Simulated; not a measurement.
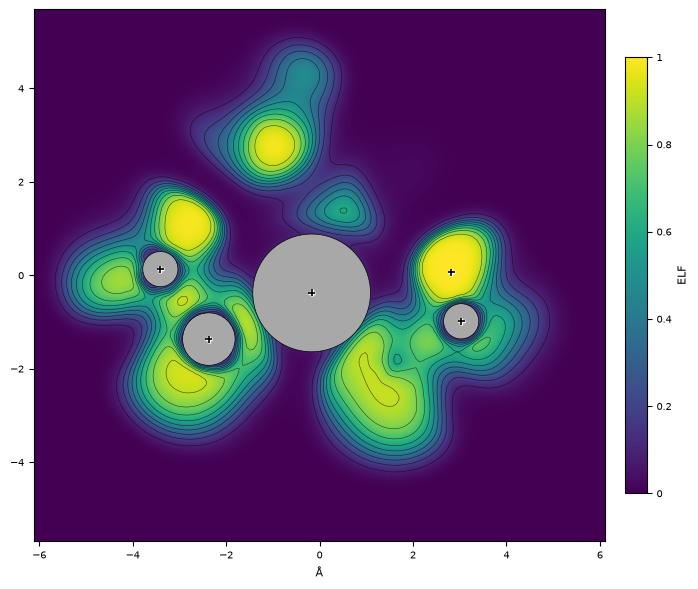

The electron localisation function on a plane through atoms (crosses mark nuclei in the plane; grey discs cover the cores).

Computed with RKS PBE0-D4/def2-TZVPP.

Candidates:
A. C$_{4}$H$_{12}$S$_{4}$Zr (SMILES C[S][Zr]([S]C)([S]C)[S]C)
B. C$_{3}$H$_{12}$InN$_{3}$ (SMILES C[NH][In]([NH]C)[NH]C)
C. C$_{6}$H$_{15}$AlO$_{3}$ (SMILES CC[O][Al]([O]CC)[O]CC)

**Which system is this?**

Candidate A: C$_{4}$H$_{12}$S$_{4}$Zr on the plane of atoms Zr3, S6 and C7, which holds Zr, S, C and H. C–S (1.82 Å): the ELF peaks at about 0.90 between the atoms; a shared electron pair. Zr–S (2.41 Å): the ELF peaks at about 0.90 in the valence shell of S, 0.9 Å from its nucleus, and is about 0.50 at the midpoint.

Timing: 3 timed runs behind this (PBE0-D4/def2-TZVPP single point) took 2.3 to 10 s of wall time each, on one NVIDIA H100 GPU, with 2 to 4 threads of AMD EPYC 7R13. Shared hosts and GPUs; development build.
